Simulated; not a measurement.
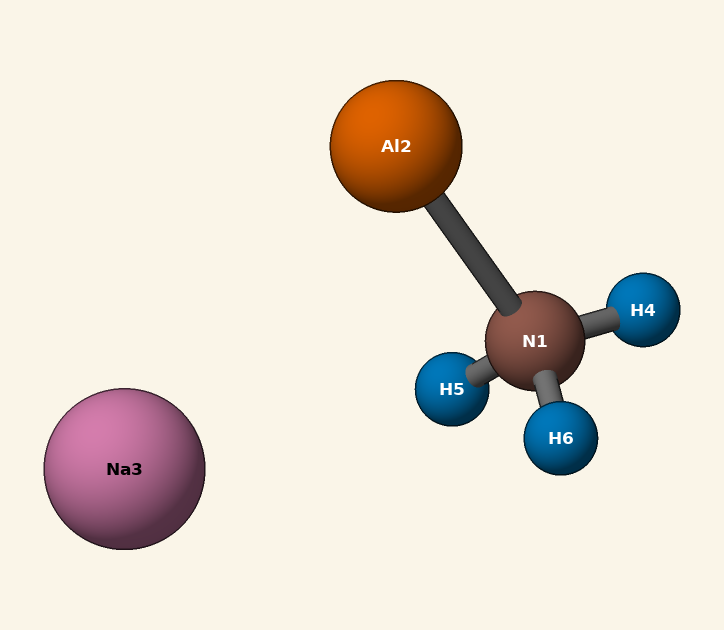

The questions are on Mulliken charges. Computed geometry: PBE-D4/def2-SVP optimisation. No frequency run is at hand to confirm it as a minimum. Properties computed with RKS PBE-D4/def2-SVP.

List the Mulliken charges.

```csv
atom,value (e)
N1,−0.21
Al2,−0.02
Na3,−0.21
H4,0.14
H5,0.15
H6,0.15
```

Mulliken values depend strongly on the basis set and can even reverse the polarity of a bond.

Timing: the run behind this (6 atoms in its input) needed 18 s of wall time on 2 threads of Arm Neoverse V1. The host was shared with other jobs. The program was a development build.
